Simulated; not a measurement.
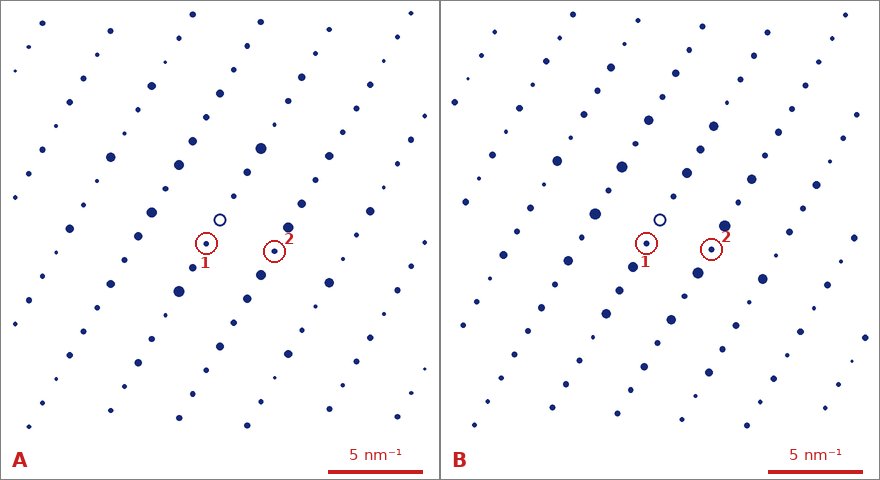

Kinematic electron diffraction patterns (300 kV, B = 0.5 Å², same scale) along [010] of the run's own cell, for the start and the end of one relaxation of Hf2NiH3 with DFT, PAW plane waves, pbesol, spin-orbit. k mesh 6×6×3. The start is a generated model structure, and the relaxation ends in the nearest stationary point of its symmetry, not necessarily the ground state. Spot 1 is 0 0 -1 and spot 2 is -1 0 0 in both.

Start structure:

```
H Ni Hf
1.0
     3.15960    0.00000    0.00000
     0.00000    3.15960    0.00000
     0.00000    0.00000    6.92467
H Ni Hf
3 1 2
Direct
  0.50000 0.50000 0.00000
  0.00000 0.50000 0.38200
  0.50000 0.00000 0.61800
  0.00000 0.00000 0.00000
  0.00000 0.50000 0.73400
  0.50000 0.00000 0.26600
```

Which pattern belongs to the start structure, and which to the relaxed one?

B is the start: its cell gives d(1) = 6.925 Å, d(2) = 3.160 Å and an angle of 90.0°. A is the relaxed structure, with d(1) = 6.817 Å (-1.6 %), d(2) = 2.971 Å (-6.0 %) and 90.0°.

Name reflections whose intensity changes strongly on relaxation.

0 0 4 goes from 58 to 1 % of the strongest spot; 2 0 -4 goes from 24 to 0.4 % of the strongest spot; 1 0 3 goes from 51 to 8 % of the strongest spot.

Summarise the relaxation behind the change.

The volume changed by -13.0 % to 10.03 Å³ an atom; with the mean shift removed, the atoms moved by up to 0.34 Å relative to the cell; the space group stayed P-4m2 (No. 115); the free energy fell by 200 meV an atom. Relaxed cell: a = 2.971 Å, b = 2.971 Å, c = 6.817 Å, α = 90.00°, β = 90.00°, γ = 90.00°.

Run time: the run behind this (6 atoms in its input) took 4.1 min of wall time on 2 threads of Arm Neoverse V1, with a peak memory of 0.84 GiB. Launch command: `dft run input.yaml --threads 2 --pin off --max-ram 3584MiB --backend cpu --events-out ev --progress --plain --runs-dir out`. The host was shared, and the program was a development build.
